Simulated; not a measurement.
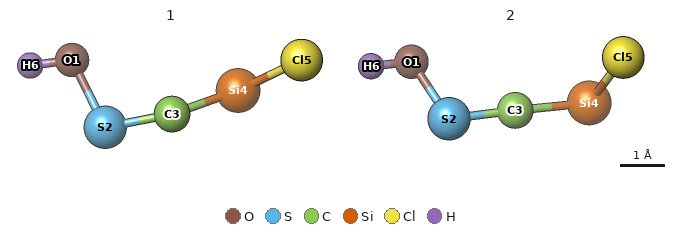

Two geometries of CHClOSSi, drawn at one scale. One is the start of a relaxation, the other its converged end. A ball-and-stick model, seen face on.

All numbers below come from RKS BHLYP/def2-SVP. (no spin polarisation; force threshold 0.015 eV/Å; at most 40 steps)

Q: Which of the two is the end point?

A: Structure 2 is the relaxed one. The run was meant to prepare an end point of a later path (torsion) calculation, from a guessed geometry; whether the relaxed structure still is that end point isn't judged here. Cl5 moves most after the best rigid fit: 0.48 Å. Largest moves by element: Cl 0.48 Å, Si 0.43 Å, C 0.39 Å, S 0.31 Å, H 0.21 Å, O 0.10 Å. Near-neighbour distances that change, for instance: Si4–Cl5 2.029 → 2.108 Å, O1–S2 1.733 → 1.677 Å, S2–C3 1.588 → 1.536 Å, C3–Si4 1.767 → 1.789 Å. Bond angles that change, for instance: S2–C3–Si4 140.6° → 170.2°, C3–Si4–Cl5 116.2° → 97.6°, O1–S2–C3 106.9° → 109.9°. The energy falls by 37.0 kJ/mol in 14 accepted moves (19 points after the start). Largest force component: 1.5 eV/Å at the start, 0.0047 eV/Å at the end. The line search rejected the trial steps at points 9, 11, 14, 15, 18 of the run, counted from 0. The run took 87 s on 1 thread of Arm Neoverse V1, on a shared host, peak memory 0.17 GiB.
